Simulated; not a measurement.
C$_{4}$H$_{8}$B$_{2}$: nudged elastic band (part 1 of 2)

C$_{4}$H$_{8}$B$_{2}$, computed with RKS PBE/def2-SVP.

One setting was made poor on purpose. It belongs to a series of runs on one base structure; here: band between the two ends. Figures and captions count atoms from 1; the log counts them from 0 in places.

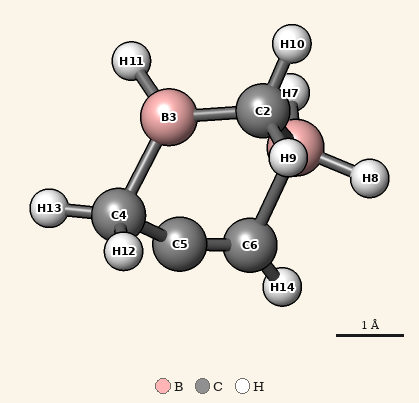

Figure 1. The input geometry (ball-and-stick view, seen at a tilt; atoms are numbered from 1 in the order of the input). Bond lengths as drawn: B–C 1.50 to 1.73 Å, B–H 1.22 to 1.23 Å, C–C 1.27 to 1.42 Å and C–H 1.09 to 1.11 Å.

Input file
```yaml
crystal:
  periodic: [false, false, false]
  atoms:
    - { symbol: B, position_ang: [-0.033814, -1.303091, -0.03181] }
    - { symbol: C, position_ang: [0.764577, -0.360133, 1.161849] }
    - { symbol: B, position_ang: [0.986459, 0.66844, 0.086216] }
    - { symbol: C, position_ang: [-0.238918, 1.737907, -0.2551] }
    - { symbol: C, position_ang: [-0.979966, 0.635398, -0.749945] }
    - { symbol: C, position_ang: [-1.328065, -0.578107, -0.923474] }
    - { symbol: H, position_ang: [0.703581, -1.839095, -0.845753] }
    - { symbol: H, position_ang: [-0.743133, -2.040199, 0.653461] }
    - { symbol: H, position_ang: [0.055914, -0.173329, 1.987252] }
    - { symbol: H, position_ang: [1.634699, -0.9607, 1.480382] }
    - { symbol: H, position_ang: [1.88602, 0.644471, -0.730646] }
    - { symbol: H, position_ang: [-0.694579, 2.233068, 0.62501] }
    - { symbol: H, position_ang: [0.09738, 2.457934, -1.024423] }
    - { symbol: H, position_ang: [-2.123055, -1.151864, -1.40412] }
basis:
  gaussian: { orbitals: def2-SVP }
hamiltonian:
  xc: pbe
neb:
  order_check: false
  images: 9
  f_tol: 0.5
  max_iterations: 42
  final_atoms:
    - { symbol: B, position_ang: [1.00270728, -1.95104042, 1.38677161] }
    - { symbol: C, position_ang: [1.10292109, -0.40926025, 1.20750469] }
    - { symbol: B, position_ang: [0.43161396, -0.03962608, -0.16497906] }
    - { symbol: C, position_ang: [-0.81671009, 0.93631759, -0.20753503] }
    - { symbol: C, position_ang: [-1.33987711, 1.31806394, -1.51149676] }
    - { symbol: C, position_ang: [-1.76348566, 1.62960012, -2.61587757] }
    - { symbol: H, position_ang: [1.61166668, -2.6976296, 0.64213649] }
    - { symbol: H, position_ang: [0.28690245, -2.43806807, 2.24477064] }
    - { symbol: H, position_ang: [0.75163637, 0.19874592, 2.06288943] }
    - { symbol: H, position_ang: [2.1781202, -0.21279693, 0.96435411] }
    - { symbol: H, position_ang: [0.86707902, -0.52661401, -1.19264568] }
    - { symbol: H, position_ang: [-0.57989854, 1.83733612, 0.40733676] }
    - { symbol: H, position_ang: [-1.60629645, 0.42180894, 0.39679276] }
    - { symbol: H, position_ang: [-2.13927918, 1.90386272, -3.5911234] }
  initial_path:
    images:
      - { positions_ang: [[-0.033814, -1.303091, -0.03181], [0.764577, -0.360133, 1.161849], [0.986459, 0.66844, 0.086216], [-0.238918, 1.737907, -0.2551], [-0.979966, 0.635398, -0.749945], [-1.328065, -0.578107, -0.923474], [0.703581, -1.839095, -0.845753], [-0.743133, -2.040199, 0.653461], [0.055914, -0.173329, 1.987252], [1.634699, -0.9607, 1.480382], [1.88602, 0.644471, -0.730646], [-0.694579, 2.233068, 0.62501], [0.09738, 2.457934, -1.024423], [-2.123055, -1.151864, -1.40412]] }
      - { positions_ang: [[0.02403163, -1.39574899, 0.21043876], [0.85649499, -0.38841805, 1.17290962], [0.98376723, 0.62780904, 0.05975348], [-0.24127805, 1.65596529, -0.24133187], [-0.9874567, 0.69575213, -0.88697575], [-1.38085998, -0.33270018, -1.22519114], [0.61364712, -1.9654062, -0.62414619], [-0.69989107, -2.00452507, 0.93057706], [0.26213551, -0.12060714, 2.02972152], [1.76082263, -0.94789091, 1.42791616], [1.87871233, 0.62879553, -0.74865919], [-0.75123879, 2.01700829, 0.63978342], [-0.20905202, 2.34761057, -0.93180588], [-2.12273482, -0.84694429, -1.784091]] }
      - { positions_ang: [[0.08187726, -1.48840698, 0.45268752], [0.94841297, -0.4167031, 1.18397024], [0.98107546, 0.58717807, 0.03329095], [-0.2436381, 1.57402358, -0.22756375], [-0.99494739, 0.75610626, -1.0240065], [-1.43365496, -0.08729336, -1.52690827], [0.52371324, -2.0917174, -0.40253939], [-0.65664913, -1.96885114, 1.20769311], [0.46835701, -0.06788527, 2.07219105], [1.88694625, -0.93508183, 1.37545032], [1.87140465, 0.61312006, -0.76667239], [-0.80789858, 1.80094858, 0.65455685], [-0.51548405, 2.23728714, -0.83918875], [-2.12241464, -0.54202459, -2.164062]] }
      - { positions_ang: [[0.13972289, -1.58106497, 0.69493627], [1.04033096, -0.44498816, 1.19503087], [0.97838368, 0.54654711, 0.00682843], [-0.24599814, 1.49208186, -0.21379562], [-1.00243809, 0.81646039, -1.16103725], [-1.48644994, 0.15811346, -1.82862541], [0.43377936, -2.2180286, -0.18093258], [-0.6134072, -1.93317722, 1.48480917], [0.67457852, -0.01516341, 2.11466057], [2.01306988, -0.92227274, 1.32298448], [1.86409698, 0.59744458, -0.78468558], [-0.86455837, 1.58488887, 0.66933027], [-0.82191607, 2.1269637, -0.74657163], [-2.12209446, -0.23710488, -2.54403301]] }
      - { positions_ang: [[0.19756851, -1.67372297, 0.93718503], [1.13224895, -0.47327321, 1.20609149], [0.97569191, 0.50591615, -0.01963409], [-0.24835819, 1.41014015, -0.20002749], [-1.00992878, 0.87681452, -1.298068], [-1.53924491, 0.40352027, -2.13034254], [0.34384549, -2.3443398, 0.04067423], [-0.57016527, -1.89750329, 1.76192523], [0.88080002, 0.03755846, 2.1571301], [2.13919351, -0.90946365, 1.27051864], [1.8567893, 0.58176911, -0.80269877], [-0.92121816, 1.36882916, 0.6841037], [-1.12834809, 2.01664027, -0.65395451], [-2.12177428, 0.06781483, -2.92400401]] }
      - { positions_ang: [[0.25541414, -1.76638096, 1.17943379], [1.22416694, -0.50155826, 1.21715211], [0.97300014, 0.46528519, -0.04609662], [-0.25071824, 1.32819844, -0.18625936], [-1.01741948, 0.93716865, -1.43509875], [-1.59203989, 0.64892709, -2.43205968], [0.25391161, -2.470651, 0.26228104], [-0.52692333, -1.86182936, 2.03904128], [1.08702153, 0.09028032, 2.19959962], [2.26531713, -0.89665457, 1.2180528], [1.84948163, 0.56609364, -0.82071196], [-0.97787795, 1.15276945, 0.69887712], [-1.43478011, 1.90631684, -0.56133739], [-2.1214541, 0.37273453, -3.30397501]] }
      - { positions_ang: [[0.40487277, -1.80331285, 1.22090135], [1.19991777, -0.48309866, 1.21522263], [0.8647229, 0.36430293, -0.06987311], [-0.36391661, 1.24982227, -0.1905145], [-1.08191101, 1.0133477, -1.45037835], [-1.62632905, 0.8450617, -2.46882326], [0.52546262, -2.51604672, 0.33825213], [-0.36415818, -1.9770771, 2.08018716], [1.0199445, 0.11197344, 2.17225759], [2.24787775, -0.75988304, 1.16731306], [1.65300111, 0.34755211, -0.89509871], [-0.89828207, 1.28968278, 0.64056905], [-1.46908338, 1.60941526, -0.36971136], [-2.12501912, 0.67896017, -3.36140469]] }
      - { positions_ang: [[0.5543314, -1.84024474, 1.26236892], [1.1756686, -0.46463906, 1.21329314], [0.75644567, 0.26332068, -0.0936496], [-0.47711498, 1.1714461, -0.19476963], [-1.14640253, 1.08952676, -1.46565795], [-1.6606182, 1.0411963, -2.50558683], [0.79701364, -2.56144244, 0.41422322], [-0.20139302, -2.09232484, 2.12133303], [0.95286747, 0.13366656, 2.14491555], [2.23043836, -0.62311151, 1.11657332], [1.45652058, 0.12901058, -0.96948545], [-0.81868619, 1.42659612, 0.58226098], [-1.50338665, 1.31251368, -0.17808533], [-2.12858414, 0.98518581, -3.41883437]] }
      - { positions_ang: [[0.70379003, -1.87717663, 1.30383648], [1.15141943, -0.44617945, 1.21136366], [0.64816843, 0.16233842, -0.11742609], [-0.59031335, 1.09306993, -0.19902476], [-1.21089406, 1.16570582, -1.48093755], [-1.69490735, 1.23733091, -2.54235041], [1.06856465, -2.60683816, 0.49019431], [-0.03862787, -2.20757258, 2.1624789], [0.88579043, 0.15535968, 2.11757351], [2.21299897, -0.48633999, 1.06583359], [1.26004006, -0.08953095, -1.04387219], [-0.73909031, 1.56350945, 0.5239529], [-1.53768992, 1.0156121, 0.0135407], [-2.13214915, 1.29141145, -3.47626405]] }
      - { positions_ang: [[0.85324865, -1.91410853, 1.34530405], [1.12717026, -0.42771985, 1.20943418], [0.5398912, 0.06135617, -0.14120257], [-0.70351172, 1.01469376, -0.2032799], [-1.27538559, 1.24188488, -1.49621715], [-1.72919651, 1.43346552, -2.57911399], [1.34011567, -2.65223388, 0.5661654], [0.12413729, -2.32282033, 2.20362477], [0.8187134, 0.1770528, 2.09023147], [2.19555959, -0.34956846, 1.01509385], [1.06355954, -0.30807248, -1.11825894], [-0.65949442, 1.70042279, 0.46564483], [-1.57199318, 0.71871052, 0.20516673], [-2.13571417, 1.59763709, -3.53369372]] }
      - { positions_ang: [[1.00270728, -1.95104042, 1.38677161], [1.10292109, -0.40926025, 1.20750469], [0.43161396, -0.03962608, -0.16497906], [-0.81671009, 0.93631759, -0.20753503], [-1.33987711, 1.31806394, -1.51149676], [-1.76348566, 1.62960012, -2.61587757], [1.61166668, -2.6976296, 0.64213649], [0.28690245, -2.43806807, 2.24477064], [0.75163637, 0.19874592, 2.06288943], [2.1781202, -0.21279693, 0.96435411], [0.86707902, -0.52661401, -1.19264568], [-0.57989854, 1.83733612, 0.40733676], [-1.60629645, 0.42180894, 0.39679276], [-2.13927918, 1.90386272, -3.5911234]] }
```

Machine: 2 threads of Intel Xeon @ 2.50GHz (Skylake/Cascade Lake), 16 GiB of memory available, shared host.

Command:
```bash
dft run input.yaml --threads 2 --pin off --max-ram 3072MiB --backend cpu --events-out ev --progress --plain --runs-dir out
```

Log
```
Engine: dft, x86_64-unknown-linux-gnu
Functional definition: PBE
  parameter kappa = 0.804
  parameter beta = 0.06672455060314922
  exchange = pbe_x(kappa = kappa, mu = beta*pi^2/3)
  correlation = pbe_c(beta = beta)
1404 factors; their error is unknown
mean field evaluation 1: about -5604.0705 eV, gradient 6.6e1 eV
mean field evaluation 2: about -5581.7871 eV, gradient 1.1e2 eV
mean field evaluation 4: about -5615.6186 eV, gradient 1.5e1 eV
mean field evaluation 8: about -5616.2506 eV, gradient 3.5e-1 eV
mean field evaluation 16: about -5616.2003 eV, gradient 1.8e-3 eV
mean field -5616.20031973 eV, -206.3915549528 hartree, gradient 2.4e-5 eV, S^2 0.000000; 0 other end points of the search recorded, 0 dependent functions left out
the calculation of the forces begins
reference -5616.20035840 eV, -206.3915563738 hartree; 21, 21 occupied and 103, 103 virtual orbitals, 1404 factors
1404 factors; their error is unknown
mean field evaluation 32: about -5615.7760 eV, gradient 2.8e-2 eV
mean field -5615.77602754 eV, -206.3759625025 hartree, gradient 2.1e-5 eV, S^2 0.000000; 0 other end points of the search recorded, 0 dependent functions left out
[... from here on the field's lines of each further geometry are left out, up to the last ...]
NEB iter   1: max|band force component| = 1.749e1 eV/Å  barrier→ = 6.4321 eV  barrier← = 6.0078 eV  Δτ_max = 0.2000 Å  (324 SCF iters)
NEB iter   2: max|band force component| = 3.894e0 eV/Å  barrier→ = 3.9468 eV  barrier← = 3.5225 eV  Δτ_max = 0.2000 Å  (317 SCF iters)
NEB iter   3: max|band force component| = 3.218e0 eV/Å  barrier→ = 3.5148 eV  barrier← = 3.0905 eV  Δτ_max = 0.2000 Å  (284 SCF iters)
NEB iter   4: max|band force component| = 2.873e0 eV/Å  barrier→ = 3.2028 eV  barrier← = 2.7785 eV  Δτ_max = 0.2000 Å  (283 SCF iters)
NEB iter   5: max|band force component| = 2.591e0 eV/Å  barrier→ = 3.2234 eV  barrier← = 2.7991 eV  Δτ_max = 0.2000 Å  (282 SCF iters)
NEB iter   6: max|band force component| = 9.617e-1 eV/Å  barrier→ = 3.5142 eV  barrier← = 3.0899 eV  Δτ_max = 0.2000 Å  (276 SCF iters)
NEB iter   7: max|band force component| = 1.116e0 eV/Å  barrier→ = 3.7024 eV  barrier← = 3.2781 eV  Δτ_max = 0.1008 Å  (284 SCF iters)
NEB iter   8: max|band force component| = 7.343e-1 eV/Å  barrier→ = 3.7140 eV  barrier← = 3.2897 eV  Δτ_max = 0.1019 Å  (274 SCF iters)
the calculation of the forces begins
reference -5615.74979832 eV, -206.3749985963 hartree; 21, 21 occupied and 103, 103 virtual orbitals, 1404 factors
1404 factors; their error is unknown
mean field -5612.52306984 eV, -206.2564185120 hartree, gradient 2.7e-5 eV, S^2 0.000000; 1 other end points of the search recorded, 0 dependent functions left out
the calculation of the forces begins
reference -5612.52311060 eV, -206.2564200098 hartree; 21, 21 occupied and 103, 103 virtual orbitals, 1404 factors
NEB iter   9: max|band force component| = 4.167e-1 eV/Å  barrier→ = 3.6772 eV  barrier← = 3.2530 eV  CI = image 7  Δτ_max = 0.0000 Å  (544 SCF iters)
```

Cost: the PBE/def2-SVP path search behind this (14 atoms in its input) took 4.1 min of wall time on 2 threads of Intel Xeon Platinum 8259CL (Skylake/Cascade Lake). The machine was shared, and the program was a development build.
